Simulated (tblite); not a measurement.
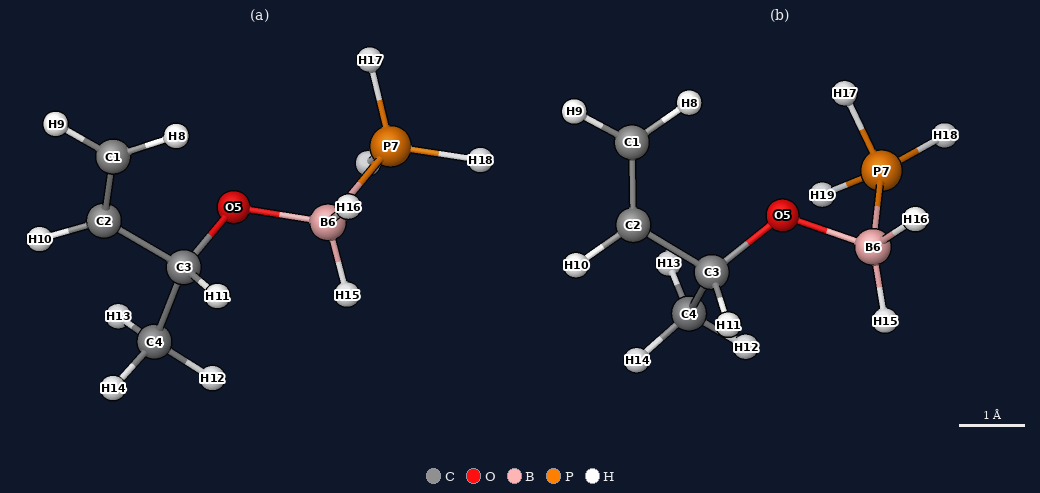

The structure of C4H12BOP before (left) and after (right) a relaxation, at one scale.

The picture is a ball-and-stick view, seen at a tilt.

The calculation used tblite, GFN2-xTB geometry optimisation, gas phase. 

**Summarise the run.**

Over 199 geometry steps the energy falls by 85.7 kJ/mol. The atom that moves furthest after the best rigid fit is H18 (1.28 Å). By element the largest moves are H 1.28 Å, O 0.89 Å, B 0.82 Å, P 0.61 Å, C 0.57 Å. Among the contacts that change: O5–P7 2.765 → 2.270 Å, B6–P7 1.899 → 1.965 Å, P7–H17 1.411 → 1.373 Å, P7–H19 1.398 → 1.373 Å. Among the angles between lasting bonds that change: B6–P7–H18 109.1° → 140.0°, O5–B6–P7 109.1° → 81.2°, H17–P7–H18 109.6° → 96.8°. Groups turn about C2–C3 by about 60°, O5–B6 by about 40°.

Cost: the GFN2-xTB geometry optimisation behind this (19 atoms in its input) took 2.3 s of wall time on one thread of Arm Neoverse N1, with a peak memory of 0.18 GiB. The host was shared, so the time is rough.
